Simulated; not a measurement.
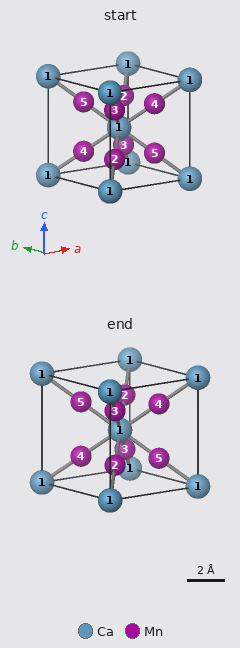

The structure of crystalline CaMn$_{4}$ (a generated structure, set up in Im-3m) (coarse preliminary run) before (top) and after (bottom) a relaxation, at one scale.

Style: ball-and-stick. Shown: the conventional cell (2 times the calculation's cell), from a free direction. Lengths and directions refer to the drawn axes.

Theory: DFT PBE, scalar-relativistic, plane waves, PAW.

The input:
```yaml
crystal:
  lattice:
    - [-2.78005628, 2.78005628, 2.78005628]
    - [2.78005628, -2.78005628, 2.78005628]
    - [2.78005628, 2.78005628, -2.78005628]
  atoms:
    - { symbol: Ca, position: [0.0, 0.0, 0.0] }
    - { symbol: Mn, position: [0.5, 0.5, 0.5], spin: 4.0 }
    - { symbol: Mn, position: [0.0, 0.0, 0.5], spin: 4.0 }
    - { symbol: Mn, position: [0.0, 0.5, 0.0], spin: 4.0 }
    - { symbol: Mn, position: [0.5, 0.0, 0.0], spin: 4.0 }
basis:
  ecutwfc: 420
kpoints:
  mp_grid: { grid: [4, 4, 4] }
hamiltonian:
  xc: pbe
scf:
  occupations: { method: gaussian, width: 0.1 }
  lower_state_search: "off"
output:
  forces: true
  stress: true
  eigenvalues: true
  populations: true
magnetization:
  spin_polarized: true
relax:
  adjacent_minimum: "off"
  f_tol: 0.04
  max_steps: 70
  cell: { stress_tol: 0.4 }
```

Command:
```bash
dft run input.yaml --threads 1 --pin off --max-ram 2560MiB --backend cpu --events-out ev --progress --plain --runs-dir out
```

> What changed between the two?

Over 4 accepted moves (6 points after the start) the energy falls by 0.973 eV per cell of the calculation. All forces vanish by symmetry, so only the cell relaxes. The pressure goes from 11.28 to 0.13 GPa. The SCF was repeated twice at an unchanged geometry on a basis and grid sized afresh for the cell, which shifted the energy by 32.7 meV per cell of the calculation at most. No atom moves by more than 0.005 Å relative to the cell. The volume changes by +33.5 %, with a = b = c 5.560 → 6.122 Å (+10.1 %). Some distances before and after: Ca1–Mn2 2.408 → 2.651 Å. The space group stays Im-3m (No. 229).

The PBE cell relaxation behind this (5 atoms in its input) took 21 s of wall time on one thread of Intel Xeon Platinum 8581C (Emerald Rapids), with a peak memory of 0.49 GiB. The host was shared, and the program was a development build.
